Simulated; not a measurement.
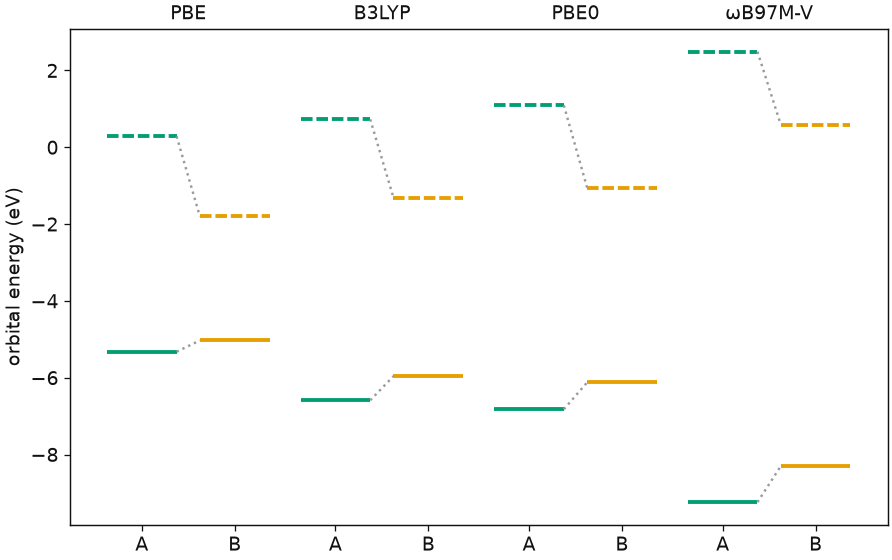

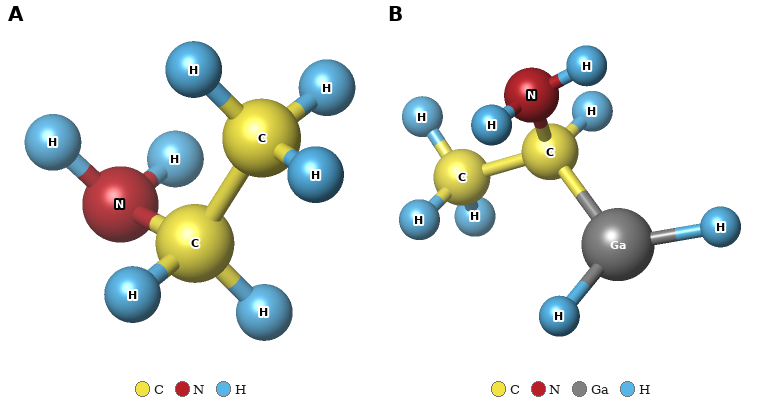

One change: A, C₂H₇N (SMILES CCN), becomes B, C₂H₈GaN (SMILES C[C@@H](N)[GaH2]). H on C is replaced by GaH₂. HOMO (solid) and LUMO (dashed) computed in def2-TZVPP at PBE0-D4/def2-TZVP geometries, both minima by their frequencies, gas phase. Empty levels above zero depend strongly on the basis.

Q: What does the change do to HOMO and LUMO?

A: PBE: the HOMO rises by 0.30 eV, the LUMO falls by 2.08 eV, and the separation goes from 5.61 to 3.23 eV. B3LYP: the HOMO rises by 0.63 eV, the LUMO falls by 2.04 eV, and the separation goes from 7.32 to 4.65 eV. PBE0: the HOMO rises by 0.70 eV, the LUMO falls by 2.14 eV, and the separation goes from 7.91 to 5.07 eV. ωB97M-V: the HOMO rises by 0.94 eV, the LUMO falls by 1.90 eV, and the separation goes from 11.73 to 8.90 eV.

Q: Do the functionals agree on the effect?

A: They agree on the direction for both levels; the HOMO shift lies between 0.30 and 0.94 eV and the LUMO shift between −2.14 and −1.90 eV, while the separations themselves differ by up to 6.1 eV between functionals.
